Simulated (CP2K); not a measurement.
# AM1 run of CH3BO (Borane carbonyl)

Aim: the energy difference between two shapes of CH3BO (Borane carbonyl) at AM1, from 2 runs. 

The calculation is run with CP2K 2026.2.

3 further runs of the same task are left out: 3 set aside as unsound or not needed.

### 1 The system as given

The species is CH3BO (6 atoms), meant as a singlet with charge 0. SMILES: `[BH3-]C#[O+]`. The shape is that of a GFN2-xTB optimisation.

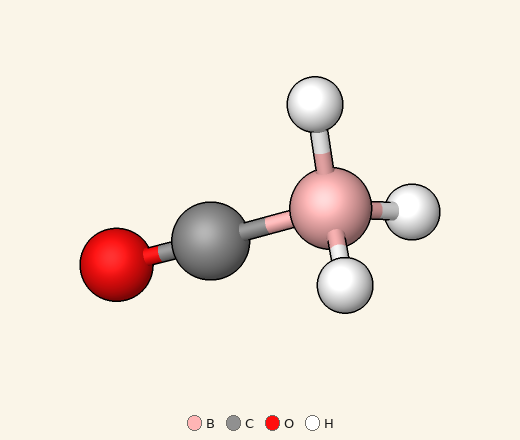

Viewed from a chosen angle; boron pink, carbon grey, oxygen red, hydrogen white.

### 2 Energy and gradient at AM1

Input file molecule.pdb:

```
HETATM    1 B    MOL A   1      -0.268   0.396  -0.193  1.00  0.00           B
HETATM    2 C    MOL A   1       0.482  -0.749   0.352  1.00  0.00           C
HETATM    3 O    MOL A   1       1.081  -1.621   0.782  1.00  0.00           O
HETATM    4 H    MOL A   1      -1.421   0.151  -0.065  1.00  0.00           H
HETATM    5 H    MOL A   1       0.053   0.493  -1.332  1.00  0.00           H
HETATM    6 H    MOL A   1       0.073   1.330   0.456  1.00  0.00           H
END
```

Input file calc.inp:

```
&GLOBAL
   PROJECT calc
   RUN_TYPE ENERGY_FORCE
   PRINT_LEVEL MEDIUM
&END GLOBAL

&FORCE_EVAL
   METHOD QUICKSTEP
   &DFT
      CHARGE 0
      MULTIPLICITY 1
      &QS
         METHOD AM1
         EPS_DEFAULT 1.0E-10
         &SE
            &COULOMB
               CUTOFF [angstrom] 50
               RC_RANGE [angstrom] 0
            &END COULOMB
            &EXCHANGE
               CUTOFF [angstrom] 50
               RC_RANGE [angstrom] 0
            &END EXCHANGE
         &END SE
      &END QS
      &POISSON
         PERIODIC NONE
         POISSON_SOLVER ANALYTIC
      &END POISSON
      &SCF
         SCF_GUESS ATOMIC
         EPS_SCF 1.0E-07
         MAX_SCF 80
         ADDED_MOS 2
         &DIAGONALIZATION
            ALGORITHM STANDARD
         &END DIAGONALIZATION
         &MIXING
            METHOD DIRECT_P_MIXING
            ALPHA 0.4
         &END MIXING
      &END SCF
      &PRINT
         &MOMENTS
            PERIODIC F
            REFERENCE COM
            MAX_MOMENT 1
         &END MOMENTS
         &MO ON
            ENERGIES T
            OCCUPATION_NUMBERS T
            NDIGITS 6
            &EACH
               QS_SCF 0
            &END EACH
            ADD_LAST NUMERIC
         &END MO
         &HIRSHFELD OFF
         &END HIRSHFELD
      &END PRINT
   &END DFT
   &SUBSYS
      &CELL
         ABC [angstrom] 18.5 19 18.1
         PERIODIC NONE
      &END CELL
      &TOPOLOGY
         COORD_FILE_NAME molecule.pdb
         COORD_FILE_FORMAT PDB
         CONN_FILE_FORMAT OFF
         &CENTER_COORDINATES
         &END CENTER_COORDINATES
      &END TOPOLOGY
   &END SUBSYS
   &PRINT
      &FORCES ON
      &END FORCES
   &END PRINT
&END FORCE_EVAL
```

Started as:

```
$ OMP_NUM_THREADS=1 cp2k.psmp calc.inp > calc.out
```

The program printed:

```text
CP2K| version string:                                       CP2K version 2026.2
[...]
 GLOBAL| Method name                                                        CP2K
[...]
 GLOBAL| Run type                                                   ENERGY_FORCE
[...]
                             - Atoms:                                          6
[...]
                             - Spherical basis functions:                     15
[...]
 Number of electrons:                                                         16
[...]
     1 P_Mix/Diag. 0.40E+00    0.0     0.69322149       -16.0409720843 -1.60E+01
[...]
    17 DIIS/Diag.  0.51E-07    0.0     0.00000009       -20.4992985027 -2.13E-14
  *** SCF run converged in    17 steps ***
  Core-core repulsion energy [eV]:                            675.84589911047067
  Core Hamiltonian energy [eV]:                              -870.12681514671010
  Two-electron integral energy [eV]:                         -727.06672862333062
  Electronic energy [eV]:                                   -1233.66017945837530
  Total energy [eV]:                                         -557.81428034790474
  Atomic reference energy [eV]:                               557.47765128537833
  Heat of formation [kcal/mol]:                                -7.76285121304701
[...]
 SE_DIPOLE| Moment [Debye]         -1.10914301       1.71688251      -0.80934990
 SE_DIPOLE| Derivative [a.u.]       0.00000000       0.00000000       0.00000000
 ENERGY| Total FORCE_EVAL ( QS ) energy [hartree]            -20.499298502729630
 FORCES| Atomic forces [hartree/bohr]
 FORCES|   Atom     x               y               z               |f|
 FORCES|      1 -1.66969798E-02  2.60917544E-02 -1.28643151E-02   3.35419049E-02
 FORCES|      2 -2.19383213E-02  3.10509957E-02 -1.56850846E-02   4.11275595E-02
 FORCES|      3  4.20502870E-02 -6.20377427E-02  3.02925231E-02   8.08365333E-02
 FORCES|      4 -1.40690533E-02 -5.38242224E-03  2.66319171E-03   1.52971017E-02
 FORCES|      5  5.23259972E-03 -6.10678826E-04 -1.36410499E-02   1.46229707E-02
 FORCES|      6  5.42146770E-03  1.08880937E-02  9.23473483E-03   1.52716477E-02
 FORCES| Sum    -3.46944695E-17  4.16333634E-17  3.46944695E-17
 FORCES| Total atomic force                                       6.43486548E-17
[...]
```

Run time: 0.42 s. Hardware: 1 thread of Arm Neoverse N1, shared host; peak memory 0.14 GiB.

### 3 The distorted shape

Input file molecule.pdb:

```
HETATM    1 B    MOL A   1      -0.300   0.371  -0.189  1.00  0.00           B
HETATM    2 C    MOL A   1       0.482  -0.753   0.349  1.00  0.00           C
HETATM    3 O    MOL A   1       1.067  -1.613   0.785  1.00  0.00           O
HETATM    4 H    MOL A   1      -1.427   0.154  -0.045  1.00  0.00           H
HETATM    5 H    MOL A   1       0.076   0.531  -1.346  1.00  0.00           H
HETATM    6 H    MOL A   1       0.046   1.312   0.442  1.00  0.00           H
END
```

Input file qs.inp:

```
&GLOBAL
  PROJECT_NAME qs
  RUN_TYPE ENERGY_FORCE
  PRINT_LEVEL MEDIUM
&END
&FORCE_EVAL
  METHOD Quickstep
  &DFT
    &QS
      METHOD AM1
      EPS_DEFAULT 1.0E-10
      &SE
        &COULOMB
          CUTOFF [angstrom] 50
          RC_RANGE [angstrom] 0
        &END
        &EXCHANGE
          CUTOFF [angstrom] 50
          RC_RANGE [angstrom] 0
        &END
      &END
    &END
    # cluster boundary conditions
    &POISSON
      PERIODIC NONE
      POISSON_SOLVER ANALYTIC
    &END
    &SCF
      SCF_GUESS ATOMIC
      EPS_SCF 1.0E-07
      MAX_SCF 80
      ADDED_MOS 2
      &DIAGONALIZATION
        ALGORITHM STANDARD
      &END
      &MIXING
        METHOD DIRECT_P_MIXING
        ALPHA 0.4
      &END
    &END
    &PRINT
      &MOMENTS
        PERIODIC F
        REFERENCE COM
        MAX_MOMENT 1
      &END
      &MO ON
        ENERGIES T
        OCCUPATION_NUMBERS T
        NDIGITS 6
        &EACH
          QS_SCF 0
        &END
        ADD_LAST NUMERIC
      &END
      &HIRSHFELD OFF
      &END
    &END
  &END
  # structure
  &SUBSYS
    &CELL
      ABC 18.5 18.9 18.1
      PERIODIC NONE
    &END
    &TOPOLOGY
      COORD_FILE_NAME molecule.pdb
      COORD_FILE_FORMAT PDB
      CONN_FILE_FORMAT OFF
      &CENTER_COORDINATES
      &END
    &END
  &END
  &PRINT
    &FORCES ON
    &END
  &END
&END
```

Started as:

```
$ OMP_NUM_THREADS=1 cp2k.psmp -i qs.inp -o qs.out
```

The program printed:

```text
CP2K| version string:                                       CP2K version 2026.2
[...]
 GLOBAL| Method name                                                        CP2K
[...]
 GLOBAL| Run type                                                   ENERGY_FORCE
[...]
                             - Atoms:                                          6
[...]
                             - Spherical basis functions:                     15
[...]
 Number of electrons:                                                         16
[...]
     1 P_Mix/Diag. 0.40E+00    0.0     0.68667342       -16.0146346465 -1.60E+01
[...]
    17 DIIS/Diag.  0.34E-07    0.0     0.00000007       -20.4943230368 -9.95E-14
  *** SCF run converged in    17 steps ***
  Core-core repulsion energy [eV]:                            678.47669151810817
  Core Hamiltonian energy [eV]:                              -870.14727811085561
  Two-electron integral energy [eV]:                         -732.01660888592755
  Electronic energy [eV]:                                   -1236.15558255381939
  Total energy [eV]:                                         -557.67889103571122
  Atomic reference energy [eV]:                               557.47765128537833
  Heat of formation [kcal/mol]:                                -4.64069925591325
[...]
 SE_DIPOLE| Moment [Debye]         -1.17537377       1.80269849      -0.85314617
 SE_DIPOLE| Derivative [a.u.]       0.00000000       0.00000000       0.00000000
 ENERGY| Total FORCE_EVAL ( QS ) energy [hartree]            -20.494323036839788
 FORCES| Atomic forces [hartree/bohr]
 FORCES|   Atom     x               y               z               |f|
 FORCES|      1  1.15339166E-02  3.67033521E-02 -3.99483731E-02   5.54620573E-02
 FORCES|      2 -4.48838194E-02  5.98765475E-02 -3.14484683E-02   8.11712039E-02
 FORCES|      3  6.46209796E-02 -9.25567138E-02  4.62159281E-02   1.21977573E-01
 FORCES|      4 -3.29000331E-02 -1.09623290E-02  2.37128485E-03   3.47592841E-02
 FORCES|      5 -5.04859323E-03 -6.58103822E-03  1.02108807E-02   1.31552439E-02
 FORCES|      6  6.67754950E-03  1.35201815E-02  1.25987479E-02   1.96497690E-02
 FORCES| Sum    -3.20923843E-17  2.91433544E-16 -3.57353036E-16
 FORCES| Total atomic force                                       4.62238709E-16
[...]
```

Run time: 0.4 s. Hardware: 1 thread of Arm Neoverse N1, shared host; peak memory 0.14 GiB.

### 4 Outcome

At AM1:

| quantity | value |
| --- | --- |
| first shape: total energy | -20.49930 Eh |
| first shape: dipole moment | 2.20 D |
| first shape: HOMO energy | -11.28 eV |
| first shape: LUMO energy | -0.28 eV |
| first shape: HOMO–LUMO gap | 10.99 eV |
| first shape: heat of formation at this unrelaxed shape | -7.8 kcal/mol |
| first shape: largest force on an atom | 4.157 eV/Å |
| distorted shape: total energy | -20.49432 Eh |
| distorted shape: dipole moment | 2.31 D |
| distorted shape: HOMO energy | -11.03 eV |
| distorted shape: LUMO energy | -0.23 eV |
| distorted shape: HOMO–LUMO gap | 10.81 eV |
| distorted shape: heat of formation at this unrelaxed shape | -4.6 kcal/mol |
| distorted shape: largest force on an atom | 6.272 eV/Å |
| energy change with the atoms displaced | 0.135 eV |

What this shows: With the atoms displaced the energy rises by 0.14 eV (13.1 kJ/mol). The first shape isn't relaxed at this level, so the change isn't measured from a minimum. The largest force (first shape) is 4.16 eV/Å: the shape isn't a stationary point for this species at this level.
